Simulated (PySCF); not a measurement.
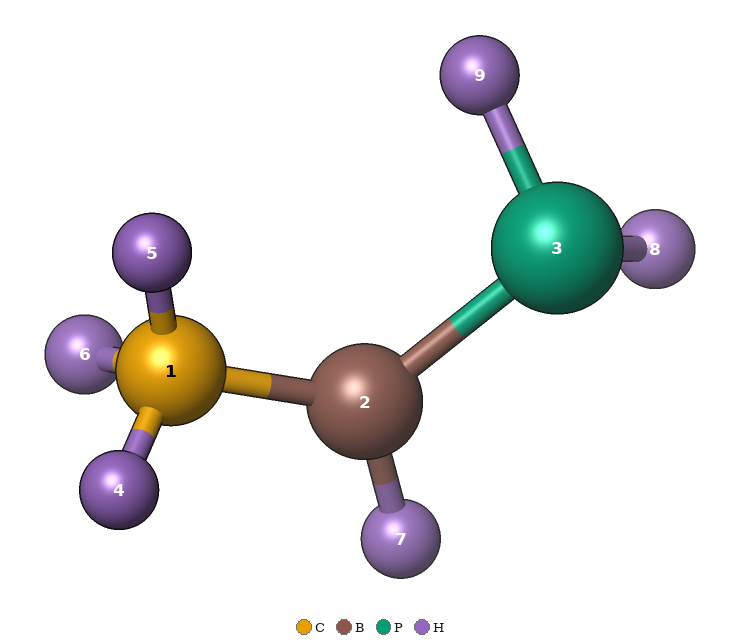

Atoms carry their numbers in the input. The computed structure is the end point of a PBE0-D3(BJ)/def2-SVP optimisation. No frequency run is at hand to confirm it as a minimum.

Question: What is the geometry at P3?

Answer: P3 has 3 neighbours (B2 at 1.88, H8 at 1.42, H9 at 1.42 Å); the arrangement is trigonal pyramidal.

Question: Describe the coordination of atom 1.

Answer: C1 has 4 neighbours (B2 at 1.56, H4 at 1.10, H5 at 1.10, H6 at 1.11 Å); the arrangement is tetrahedral.

Question: What is the geometry at B2?

Answer: B2 has 3 neighbours (C1 at 1.56, P3 at 1.88, H7 at 1.21 Å); the arrangement is trigonal planar.

Time and hardware: the PBE0-D3(BJ)/def2-SVP geometry optimisation behind this (9 atoms in its input) took 12 s of wall time on one thread (processor not recorded).
